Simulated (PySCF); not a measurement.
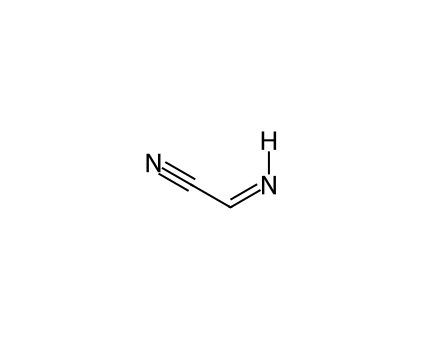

The drawing above gives the connectivity. The geometry was computed by an optimisation with PBE0-D3(BJ)/def2-SVP. No frequency run is at hand to confirm it as a minimum.

What does the molecule look like in three dimensions?

Formula C2H2N2. As SMILES it reads `[H]/N=C\C#N`. It has no ring. Among its groups: nitrile, imine. The point group is Cs. All atoms lie on one plane. Coordination: 1 N bent; 1 C trigonal planar; 1 C linear.

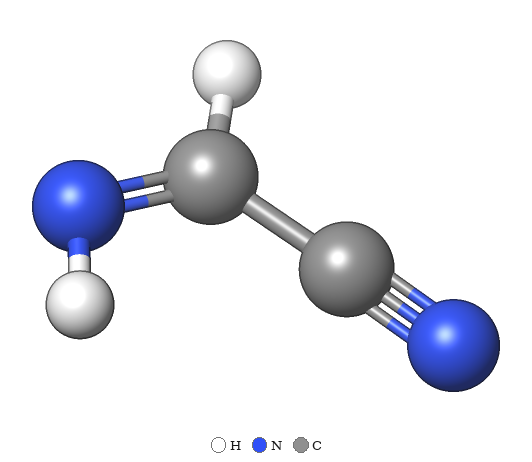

Time and hardware: the PBE0-D3(BJ)/def2-SVP geometry optimisation behind this (6 atoms in its input) took 5.6 s (wall time) on one thread of Intel Xeon 6975P-C, with a peak memory of 0.29 GiB. The host was shared with other jobs.
